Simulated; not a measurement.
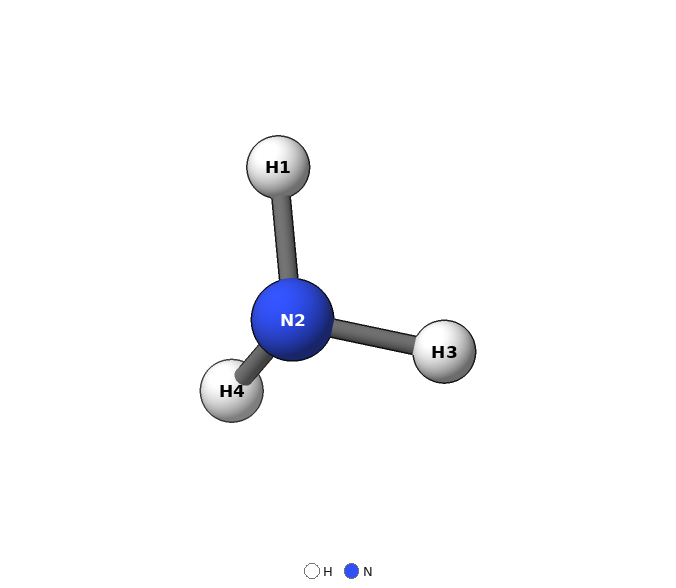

The atoms are numbered. The computed structure is the end point of a PBE0-D4/def2-TZVP optimisation.

What are the angles H1–N2–H3?

```json
{"angle": "H1–N2–H3", "degrees": "107.1"}
```

The PBE0-D4/def2-TZVP relaxation behind this (4 atoms in its input) took 2.6 s of wall time on 8 threads of Intel Xeon at 2.5 GHz. The host was shared, so the time is rough. The program was a development build.
